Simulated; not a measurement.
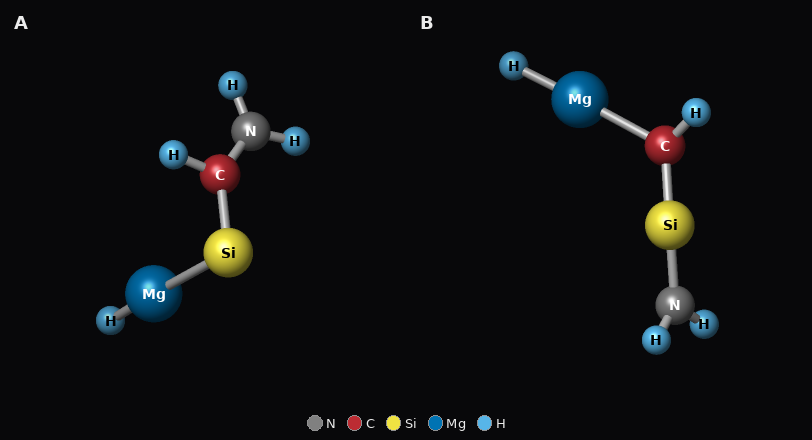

2 stationary structures of one formula. State: charge +1, singlet. Geometries: PBE-D4/def2-SVP. Electronic energies: PBE-D4/def2-SVP, without zero-point energy. No frequency run is at hand to confirm each as a minimum. Each is one conformer, not always the lowest.

### Which structure is the most stable?

A is lowest (C1); B lies 0.396 eV above it (C1).

Run times: of two timed runs behind this (inputs of 8 atoms), the shorter took 24 s of wall time and the longer 26 s, on 2 threads of Intel Xeon Platinum 8259CL. The hosts were shared with other jobs. The program was a development build.
